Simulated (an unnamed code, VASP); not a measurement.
**Nb (Nb(100)): VASP beside the unnamed code**

Wanted: the spread between two codes on one cell, functional and k mesh. The structure shown is the end of the VASP relaxation below.

Method: plane waves, with VASP 6.6.1 beside it; single point at RPBE, in the unnamed code.

In doubt: too few empty bands were carried, so the values of those runs are not to be relied on.

**1. Starting point**

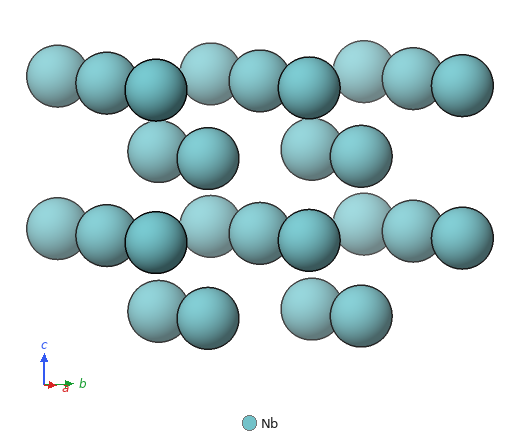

Start, viewed from the side, with the c axis up; niobium teal. Some periodic images of atoms are drawn too.

The cell holds 16 atoms: 16 Nb. Its edges and angles: a = 6.680 Å, b = 6.680 Å, c = 20.010 Å, α = 90.0°, β = 90.0°, γ = 90.0°. It derives from Nb. As first built, before any earlier steps moved the atoms: 4 layers of bcc Nb, cut at this functional's lattice. Vacuum lies along c.

As a file:

```xyz
16
Lattice="6.6797 0.0000 0.0000 0.0000 6.6797 0.0000 0.0000 0.0000 20.0098" Properties=species:S:1:pos:R:3
Nb    1.6699    1.6699    7.5000
Nb    5.0098    1.6699    7.5000
Nb    1.6699    5.0098    7.5000
Nb    5.0098    5.0098    7.5000
Nb    0.0000    0.0000    9.1699
Nb    3.3398    0.0000    9.1699
Nb    0.0000    3.3398    9.1699
Nb    3.3398    3.3398    9.1699
Nb    1.6699    1.6699   10.8207
Nb    5.0098    1.6699   10.8207
Nb    1.6699    5.0098   10.8207
Nb    5.0098    5.0098   10.8207
Nb    0.0000    0.0000   12.3386
Nb    3.3398    0.0000   12.3386
Nb    0.0000    3.3398   12.3386
Nb    3.3398    3.3398   12.3386
```

**2. VASP: relaxation, RPBE**

This run makes the geometry at which the two programs are then compared.

Lines of VASP's logs that name or quote its potential files are left out.

Contents of INCAR:

```
SYSTEM = Nb
PREC = Normal
ENCUT = 440
EDIFF = 1E-05
NELM = 120
ISMEAR = 1
SIGMA = 0.15
LREAL = Auto
ALGO = Fast
GGA = RP
NBANDS = 109
LASPH = .TRUE.
LORBIT = 11
LWAVE = .FALSE.
LCHARG = .FALSE.
KPAR = 2
NCORE = 2
IBRION = 2
NSW = 40
ISIF = 2
EDIFFG = -0.03
POTIM = 0.4
MAXMIX = 40
IDIPOL = 3
LDIPOL = .TRUE.
DIPOL = 0.5 0.5 0.5
```

Contents of POSCAR:

```
Nb
1.0
    6.6796823996      0.0000000000      0.0000000000
    0.0000000000      6.6796823996      0.0000000000
    0.0000000000      0.0000000000     20.0097617997
Nb
16
Selective dynamics
Direct
    0.2500000000      0.2500000000      0.3748170600  F F F
    0.7500000000      0.2500000000      0.3748170600  F F F
    0.2500000000      0.7500000000      0.3748170600  F F F
    0.7500000000      0.7500000000      0.3748170600  F F F
    0.0000000000      0.0000000000      0.4582723500  F F F
    0.5000000000      0.0000000000      0.4582723500  F F F
    0.0000000000      0.5000000000      0.4582723500  F F F
    0.5000000000      0.5000000000      0.4582723500  F F F
    0.2500000000      0.2500000000      0.5417276500  T T T
    0.7500000000      0.2500000000      0.5417276500  T T T
    0.2500000000      0.7500000000      0.5417276500  T T T
    0.7500000000      0.7500000000      0.5417276500  T T T
    0.0000000000      0.0000000000      0.6251829400  T T T
    0.5000000000      0.0000000000      0.6251829400  T T T
    0.0000000000      0.5000000000      0.6251829400  T T T
    0.5000000000      0.5000000000      0.6251829400  T T T
```

Contents of KPOINTS:

```
Automatic mesh
0
Gamma
4 4 1
0 0 0
```

The projector-augmented-wave data sets are Nb_pv (PBE family, release 64).

Command:

```sh
$ mpirun -np 4 vasp_std
```

Numbers of over 12 decimals in the logs are rounded to 6 here.

The log of the run:

```text
[banner, memory and clock lines left out]
running    4 mpi-ranks, on    1 nodes
 distrk:  each k-point on    2 cores,    2 groups
 distr:  one band on    2 cores,    1 groups

 POSCAR found type information on POSCAR Nb
 POSCAR found :  1 types and      16 ions
|                                                                             |
|               ----> ADVICE to this user running VASP <----                  |
|                                                                             |
|     You enforced a specific xc type in the INCAR file but a different       |
|     [... a line on the potential file left out ...]
|     I HOPE YOU KNOW WHAT YOU ARE DOING!                                     |
|                                                                             |

 LDA part: xc-table for (Slater+PW92), standard interpolation
 POSCAR, INCAR and KPOINTS ok, starting setup
 FFT: planning ... GRIDC
 FFT: planning ... GRID_SOFT
 FFT: planning ... GRID
 WAVECAR not read
 entering main loop
       N       E                     dE             d eps       ncg     rms          rms(c)
DAV:   1     0.187918160419E+04    0.18792E+04   -0.81955E+04  1652   0.126E+03
DAV:   2     0.266044711413E+02   -0.18526E+04   -0.17866E+04  1353   0.634E+02
DAV:   3    -0.143516525566E+03   -0.17012E+03   -0.15912E+03  2064   0.138E+02
DAV:   4    -0.159927979656E+03   -0.16411E+02   -0.15625E+02  1952   0.457E+01
DAV:   5    -0.161162739485E+03   -0.12348E+01   -0.11860E+01  2224   0.104E+01    0.571E+01
RMM:   6    -0.156649206945E+03    0.45135E+01   -0.17670E+02  1732   0.375E+01    0.286E+01
RMM:   7    -0.148251902968E+03    0.83973E+01   -0.50085E+01  1389   0.426E+01    0.202E+01
RMM:   8    -0.144934455352E+03    0.33174E+01   -0.16049E+01  1665   0.173E+01    0.112E+01
RMM:   9    -0.141332681905E+03    0.36018E+01   -0.63563E+00  1702   0.900E+00    0.831E+00
RMM:  10    -0.139154330058E+03    0.21784E+01   -0.59266E+00  1818   0.614E+00    0.325E+00
RMM:  11    -0.139368524149E+03   -0.21419E+00   -0.27381E+00  1907   0.311E+00    0.201E+00
RMM:  12    -0.139457061317E+03   -0.88537E-01   -0.84714E-01  1937   0.208E+00    0.130E+00
RMM:  13    -0.139522556287E+03   -0.65495E-01   -0.75864E-01  1845   0.129E+00    0.570E-01
RMM:  14    -0.139559662957E+03   -0.37107E-01   -0.37066E-01  2103   0.897E-01    0.345E-01
[...]
RMM:  33    -0.139620024433E+03   -0.61584E-04   -0.62999E-04   764   0.156E-02    0.128E-02
RMM:  34    -0.139620068130E+03   -0.43697E-04   -0.45632E-04   845   0.163E-02    0.120E-02
RMM:  35    -0.139620101818E+03   -0.33689E-04   -0.36482E-04   805   0.137E-02    0.114E-02
RMM:  36    -0.139620127232E+03   -0.25413E-04   -0.26495E-04   782   0.148E-02    0.105E-02
RMM:  37    -0.139620146628E+03   -0.19396E-04   -0.21390E-04   905   0.124E-02    0.106E-02
RMM:  38    -0.139620162859E+03   -0.16231E-04   -0.16713E-04   840   0.139E-02    0.887E-03
RMM:  39    -0.139620176143E+03   -0.13283E-04   -0.14551E-04   748   0.107E-02    0.105E-02
RMM:  40    -0.139620184623E+03   -0.84802E-05   -0.85699E-05   771   0.126E-02
   1 F= -.13962018E+03 E0= -.13960884E+03  d E =-.139620E+03
[... from here on, the cycles between the ionic steps are left out ...]
   3 F= -.13981077E+03 E0= -.13980527E+03  d E =-.190585E+00
   4 F= -.13981239E+03 E0= -.13980861E+03  d E =-.192209E+00
   5 F= -.13984190E+03 E0= -.13983856E+03  d E =-.295062E-01
   6 F= -.13987630E+03 E0= -.13987376E+03  d E =-.639109E-01
   7 F= -.13987675E+03 E0= -.13987419E+03  d E =-.643518E-01
   8 F= -.13987675E+03 E0= -.13987420E+03  d E =-.643550E-01
 curvature:  -3.22 expect dE=-0.373E-02 dE for cont linesearch -0.236E-04
 ZBRENT: accuracy reached
 trial: gam=-0.07526 g(F)=  0.116E-02 g(S)=  0.000E+00 ort = 0.446E-03 (trialstep = 0.242E+01)
 search vector abs. value=  0.124E-02
 bond charge predicted
       N       E                     dE             d eps       ncg     rms          rms(c)
DAV:   1    -0.139862963478E+03    0.13784E-01   -0.10497E+00  1626   0.644E+00    0.421E-01
RMM:   2    -0.139915821129E+03   -0.52858E-01   -0.26440E-01  1804   0.198E+00    0.139E+00
RMM:   3    -0.139874684237E+03    0.41137E-01   -0.79247E-02  1489   0.171E+00    0.427E-01
RMM:   4    -0.139877272125E+03   -0.25879E-02   -0.41183E-02  1886   0.652E-01    0.197E-01
RMM:   5    -0.139877368936E+03   -0.96811E-04   -0.77853E-03  1910   0.332E-01    0.115E-01
RMM:   6    -0.139877659512E+03   -0.29058E-03   -0.22439E-03  1822   0.136E-01    0.105E-01
RMM:   7    -0.139877827746E+03   -0.16823E-03   -0.12642E-03  1834   0.743E-02    0.117E-01
RMM:   8    -0.139877906927E+03   -0.79181E-04   -0.46050E-04  1511   0.458E-02    0.122E-01
RMM:   9    -0.139877941891E+03   -0.34964E-04   -0.22415E-04  1330   0.277E-02    0.117E-01
RMM:  10    -0.139877947478E+03   -0.55865E-05   -0.10698E-04  1194   0.210E-02    0.116E-01
RMM:  11    -0.139877951025E+03   -0.35473E-05   -0.56037E-05  1059   0.152E-02
   9 F= -.13987795E+03 E0= -.13987418E+03  d E =-.120215E-02
 trial-energy change:   -0.001202  1 .order   -0.001099   -0.002712    0.000514
 step:   2.0849(harm=  2.0301)  dis= 0.00604  next Energy=  -139.877986 (dE=-0.124E-02)
 reached required accuracy - stopping structural energy minimisation
```

Hardware: 4 MPI ranks of AMD EPYC 9R45 (Zen 5), shared host.

Parts of OUTCAR (step 2):

```text
ion  position               nearest neighbor table
   1  0.250  0.250  0.375-   5 2.89   6 2.89   7 2.89   8 2.89   9 3.34   3 3.34   2 3.34   3 3.34
                             2 3.34
   2  0.750  0.250  0.375-   5 2.89   6 2.89   7 2.89   8 2.89  10 3.34   4 3.34   1 3.34   4 3.34
                             1 3.34
   3  0.250  0.750  0.375-   5 2.89   6 2.89   7 2.89   8 2.89  11 3.34   4 3.34   1 3.34   1 3.34
                             4 3.34
   4  0.750  0.750  0.375-   5 2.89   6 2.89   7 2.89   8 2.89  12 3.34   3 3.34   2 3.34   2 3.34
                             3 3.34
   5  0.000  0.000  0.458-   1 2.89   2 2.89   3 2.89   4 2.89   9 2.89  10 2.89  11 2.89  12 2.89
                            13 3.34   7 3.34   6 3.34   7 3.34   6 3.34
   6  0.500  0.000  0.458-   1 2.89   2 2.89   3 2.89   4 2.89   9 2.89  10 2.89  11 2.89  12 2.89
                            14 3.34   8 3.34   5 3.34   8 3.34   5 3.34
   7  0.000  0.500  0.458-   1 2.89   2 2.89   3 2.89   4 2.89   9 2.89  10 2.89  11 2.89  12 2.89
                            15 3.34   8 3.34   5 3.34   5 3.34   8 3.34
   8  0.500  0.500  0.458-   1 2.89   2 2.89   3 2.89   4 2.89   9 2.89  10 2.89  11 2.89  12 2.89
                            16 3.34   7 3.34   6 3.34   6 3.34   7 3.34
   9  0.250  0.250  0.542-  13 2.89  14 2.89  15 2.89  16 2.89   5 2.89   6 2.89   7 2.89   8 2.89
                             1 3.34  10 3.34  11 3.34  11 3.34  10 3.34
  10  0.750  0.250  0.542-  13 2.89  14 2.89  15 2.89  16 2.89   5 2.89   6 2.89   7 2.89   8 2.89
                             2 3.34   9 3.34  12 3.34  12 3.34   9 3.34
  11  0.250  0.750  0.542-  13 2.89  14 2.89  15 2.89  16 2.89   5 2.89   6 2.89   7 2.89   8 2.89
                             3 3.34   9 3.34  12 3.34   9 3.34  12 3.34
  12  0.750  0.750  0.542-  13 2.89  14 2.89  15 2.89  16 2.89   5 2.89   6 2.89   7 2.89   8 2.89
                             4 3.34  10 3.34  11 3.34  10 3.34  11 3.34
  13  0.000  0.000  0.625-   9 2.89  10 2.89  11 2.89  12 2.89   5 3.34  14 3.34  15 3.34  15 3.34
                            14 3.34
  14  0.500  0.000  0.625-   9 2.89  10 2.89  11 2.89  12 2.89   6 3.34  13 3.34  16 3.34  16 3.34
                            13 3.34
  15  0.000  0.500  0.625-   9 2.89  10 2.89  11 2.89  12 2.89   7 3.34  13 3.34  16 3.34  13 3.34
                            16 3.34
  16  0.500  0.500  0.625-   9 2.89  10 2.89  11 2.89  12 2.89   8 3.34  14 3.34  15 3.34  14 3.34
                            15 3.34

  LATTYP: Found a simple tetragonal cell.
 ALAT       =     6.6796823996
 C/A-ratio  =     2.9956157498

 Subroutine GETGRP returns: Found 16 space group operations
 (whereof  8 operations were pure point group operations)

The static configuration has the point symmetry C_4v.
 The point group associated with its full space group is D_4h.

 Found      6 irreducible k-points:

   k-points           NKPTS =      6   k-points in BZ     NKDIM =      6   number of bands    NBANDS=    109

   dimension x,y,z NGX =    36 NGY =   36 NGZ =  108
   dimension x,y,z NGXF=    72 NGYF=   72 NGZF=  216

   ENCUT  =  440.0 eV  32.34 Ry    5.69 a.u.  11.42 11.42 34.22*2*pi/ulx,y,z

   NELECT =     176.0000    total number of electrons

 k-points in reciprocal lattice and weights: Automatic mesh
   0.00000000  0.00000000  0.00000000       0.062
   0.25000000  0.00000000  0.00000000       0.250
   0.50000000  0.00000000  0.00000000       0.125
   0.25000000  0.25000000  0.00000000       0.250
   0.50000000  0.25000000  0.00000000       0.250
   0.50000000  0.50000000  0.00000000       0.062

 dipolmoment           0.000000      0.000000     -0.031959 electrons x Angstroem

 average (electrostatic) potential at core
       1 -41.6461       2 -41.6461       3 -41.6461       4 -41.6461       5 -41.0266
       6 -41.0266       7 -41.0266       8 -41.0266       9 -40.8241      10 -40.8241
      11 -40.8241      12 -40.8241      13 -41.4964      14 -41.4964      15 -41.4964
      16 -41.4964

 E-fermi :  -0.4530

 k-point     1 :       0.0000    0.0000    0.0000
  band No.  band energies     occupation
    ...
     86      -0.4693      1.18245
     87      -0.4253      0.69247
     88      -0.4253      0.69247
     89      -0.4110      0.54592
     90      -0.4110      0.54592
     91      -0.3680      0.19057
     92      -0.3680      0.19057
     93      -0.2956     -0.05910
     94      -0.2593     -0.06967
     95      -0.1277     -0.00892
    ...

 k-point     2 :       0.2500    0.0000    0.0000
  band No.  band energies     occupation
    ...
     85      -0.6075      2.05592
     86      -0.5618      1.93671
     87      -0.4695      1.18497
     88      -0.4644      1.12783
     89      -0.4170      0.60575
     90      -0.3770      0.25188
     91      -0.2344     -0.05898
     92      -0.0760     -0.00218
     93      -0.0278     -0.00046
     94       0.0224     -0.00007
    ...

 k-point     3 :       0.5000    0.0000    0.0000
  band No.  band energies     occupation
    ...
     84      -0.8676      2.00066
     85      -0.8388      2.00167
     86      -0.8388      2.00167
     87      -0.6459      2.06987
     88      -0.6459      2.06987
     89      -0.3180     -0.02291
     90      -0.3180     -0.02291
     91      -0.2066     -0.04221
     92      -0.2066     -0.04221
     93      -0.1959     -0.03583
    ...

  Total      -13.8732955    -13.8732955     -5.4380587      0.0000000      0.0000000     -0.0000000
  in kB      -24.8964069    -24.8964069     -9.7589013      0.0000000      0.0000000     -0.0000000
  external PRESSURE =     -19.8505717 kB  Pullay stress =       0.0000000 kB

  energy-cutoff  :      440.00
  volume of cell :      892.80
      direct lattice vectors                 reciprocal lattice vectors
     6.679682400  0.000000000  0.000000000     0.149707717  0.000000000  0.000000000
     0.000000000  6.679682400  0.000000000     0.000000000  0.149707717  0.000000000
     0.000000000  0.000000000 20.009761800     0.000000000  0.000000000  0.049975607

 POSITION                                       TOTAL-FORCE (eV/Angst)
 -----------------------------------------------------------------------------------
      1.66992      1.66992      7.50000         0.000000      0.000000      0.739678
      5.00976      1.66992      7.50000        -0.000000     -0.000000      0.739678
      1.66992      5.00976      7.50000        -0.000000     -0.000000      0.739678
      5.00976      5.00976      7.50000        -0.000000      0.000000      0.739678
      0.00000      0.00000      9.16992         0.000000     -0.000000     -0.737127
      3.33984      0.00000      9.16992         0.000000      0.000000     -0.737127
      0.00000      3.33984      9.16992         0.000000      0.000000     -0.737127
      3.33984      3.33984      9.16992         0.000000     -0.000000     -0.737127
      1.66992      1.66992     10.82065        -0.000000      0.000000      0.009562
      5.00976      1.66992     10.82065        -0.000000     -0.000000      0.009562
      1.66992      5.00976     10.82065        -0.000000      0.000000      0.009562
      5.00976      5.00976     10.82065        -0.000000     -0.000000      0.009562
      6.67968      0.00000     12.33865         0.000000      0.000000     -0.012113
      3.33984      6.67968     12.33865         0.000000      0.000000     -0.012113
      0.00000      3.33984     12.33865         0.000000      0.000000     -0.012113
      3.33984      3.33984     12.33865         0.000000     -0.000000     -0.012113
 -----------------------------------------------------------------------------------
    total drift:                                0.000000     -0.000000     -0.053954

  FREE ENERGIE OF THE ION-ELECTRON SYSTEM (eV)
  ---------------------------------------------------
  free  energy   TOTEN  =      -139.8779510252 eV

  energy  without entropy=     -139.8666432901  energy(sigma->0) =     -139.87418178

 reached required accuracy - stopping structural energy minimisation

 vacuum level on the upper side and lower side of the slab         2.884         3.080

 total charge
# of ion       s       p       d       tot
------------------------------------------
    1        0.384   6.152   2.896   9.432
    2        0.384   6.152   2.896   9.432
    3        0.384   6.152   2.896   9.432
    4        0.384   6.152   2.896   9.432
    5        0.412   6.322   2.993   9.727
    6        0.412   6.322   2.993   9.727
    7        0.412   6.322   2.993   9.727
    8        0.412   6.322   2.993   9.727
    9        0.425   6.319   3.088   9.832
   10        0.425   6.319   3.088   9.832
   11        0.425   6.319   3.088   9.832
   12        0.425   6.319   3.088   9.832
   13        0.407   6.171   2.965   9.543
   14        0.407   6.171   2.965   9.543
   15        0.407   6.171   2.965   9.543
   16        0.407   6.171   2.965   9.543
--------------------------------------------------
tot          6.508  99.857  47.772 154.138

[... 3 further parts left out ...]
```

CONTCAR:

```
Nb
   1.00000000000000
     6.6796823995999999    0.0000000000000000    0.0000000000000000
     0.0000000000000000    6.6796823995999999    0.0000000000000000
     0.0000000000000000    0.0000000000000000   20.0097617997000015
  Nb
    16
Selective dynamics
Direct
     0.2500000000000000    0.2500000000000000    0.3748170599999980   F   F   F
     0.7500000000000000    0.2500000000000000    0.3748170599999980   F   F   F
     0.2500000000000000    0.7500000000000000    0.3748170599999980   F   F   F
     0.7500000000000000    0.7500000000000000    0.3748170599999980   F   F   F
     0.0000000000000000    0.0000000000000000    0.4582723500000014   F   F   F
     0.5000000000000000    0.0000000000000000    0.4582723500000014   F   F   F
     0.0000000000000000    0.5000000000000000    0.4582723500000014   F   F   F
     0.5000000000000000    0.5000000000000000    0.4582723500000014   F   F   F
     0.2500000000000000    0.2500000000000000    0.5407687437549391   T   T   T
     0.7500000000000000    0.2500000000000000    0.5407687437549391   T   T   T
     0.2500000000000000    0.7500000000000000    0.5407687437549391   T   T   T
     0.7500000000000000    0.7500000000000000    0.5407687437549391   T   T   T
     1.0000000000000000    0.0000000000000000    0.6166314482581231   T   T   T
     0.5000000000000000    1.0000000000000000    0.6166314482581231   T   T   T
     0.0000000000000000    0.5000000000000000    0.6166314482581231   T   T   T
     0.5000000000000000    0.5000000000000000    0.6166314482581231   T   T   T
```

[end of part 1 of 2]

[Lines on the potential files, build, host, timing and source positions are cut from VASP's logs without a mark.]

[Logs are printed without paths, hosts, clocks, repeated set-up lines and the standing remarks that a program may print on its own settings, such as how far it seeks lower states.]

[Hosts, paths, dates, database ids (printed as entryN), source tags and the programs' standing remarks are cut or masked in the printed files.]
